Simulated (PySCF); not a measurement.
B3H5N3O2 (doublet)

Input file:

```
{"job": {"kind": "epr"}, "charge": 0, "multiplicity": 2}
N      0.292297    -1.180110     0.168374
B     -1.123888    -1.062045     0.043999
N     -1.653504     0.249082    -0.161867
B     -0.841467     1.419487    -0.242968
N      0.571444     1.246883    -0.111131
B      1.123040    -0.041436     0.092510
O      2.541227    -0.124729     0.213814
O      2.994474    -1.337914     0.405535
H      0.738108    -2.077686     0.318390
H     -1.843407    -2.029560     0.109855
H     -2.655489     0.353306    -0.252638
H     -1.322906     2.513497    -0.415782
H      1.184928     2.050486    -0.161159
```

Launched as:

```sh
OMP_NUM_THREADS=1 python cluster_run.py task.json out
```

Geometry: PBE0-D3(BJ)/def2-SVP.

Computed with UKS B3LYP, IGLO-III on B N O, pcH-1 on H, non-relativistic, mean-field spin-orbit, GIAO (PySCF).

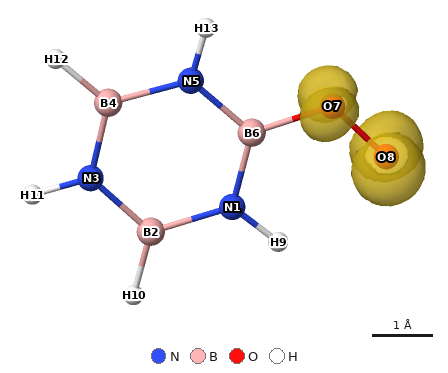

Figure 1. Isosurfaces of the spin density (α minus β) at +0.08 (yellow) and −0.08 e/Å³ (cyan), seen at a tilt.

Q: Which atoms carry the spin?

A: The unpaired spin (1 electron) lies mostly on O8 (about 0.7) and O7 (about 0.3), in electrons by Hirshfeld's partition. Only one sign reaches the isovalue.

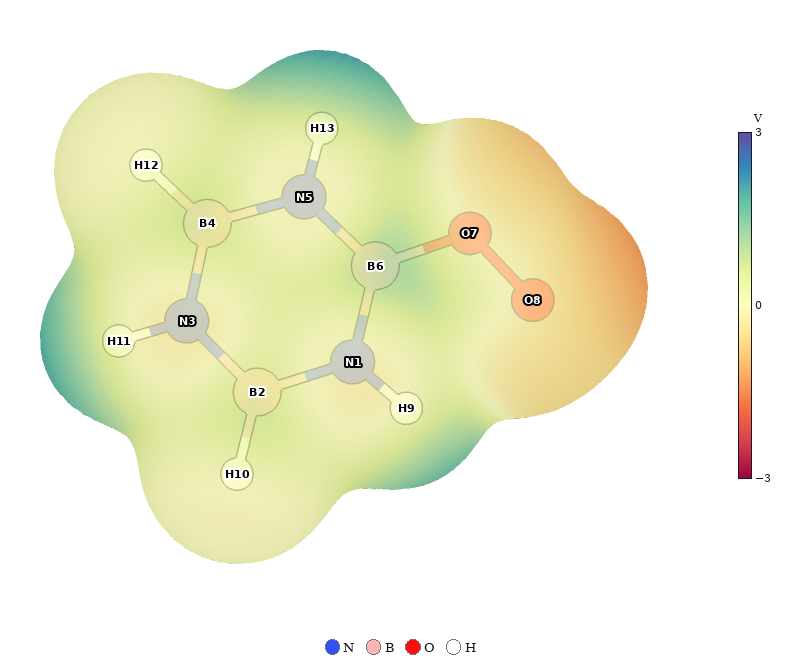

Figure 2. The electrostatic potential painted on the density surface at 0.002 e/bohr³, seen across its widest extent; red is negative and blue positive.

Q: Describe the electrostatic potential map.

A: The most negative region (about −1.3 V, or −30 kcal/mol for a unit charge) lies over O8, the most positive (about +2.0 V, or +46 kcal/mol for a unit charge) over H11 and H13. O8 is a likely acceptor of a hydrogen bond.

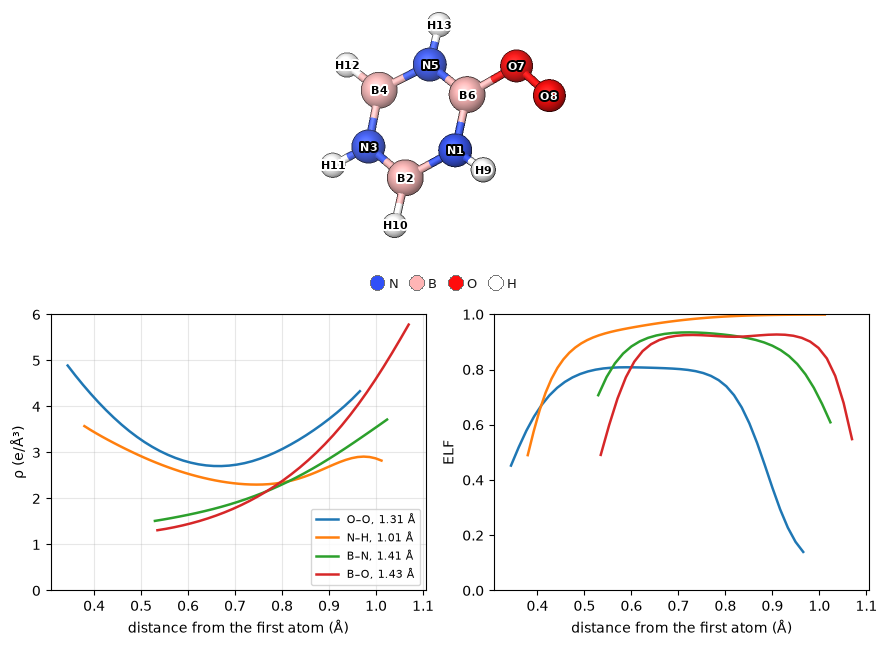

Figure 3. Electron density and ELF along straight lines between neighbouring atoms. The curves leave out the atomic cores. The structure is drawn too.

Q: What can be read from the curves?

A: O–O (1.31 Å): the density is about 2.7 e/Å³ at the midpoint; the ELF peaks at about 0.80 between the atoms; localised, covalent bonding.
N–H (1.01 Å): ρ at the midpoint is about 2.9 e/Å³; the ELF climbs to about 1 towards the hydrogen, as it does in any bond to H: an ordinary covalent bond to hydrogen.
B–N (1.41 Å): the density is about 1.9 e/Å³ at the midpoint; the ELF peaks at about 0.95 between the atoms, as expected for a short, strongly polar bond.
B–O (1.43 Å): ρ is about 1.9 e/Å³ halfway; the ELF peaks at about 0.95 between the atoms, as expected for a shared but strongly polarised pair.

Run time: the PySCF run behind this (13 atoms in its input) took 72 s (wall time) on one thread of Arm Neoverse V2, with a peak memory of 1.3 GiB. The host was shared with other jobs, which can slow a run.
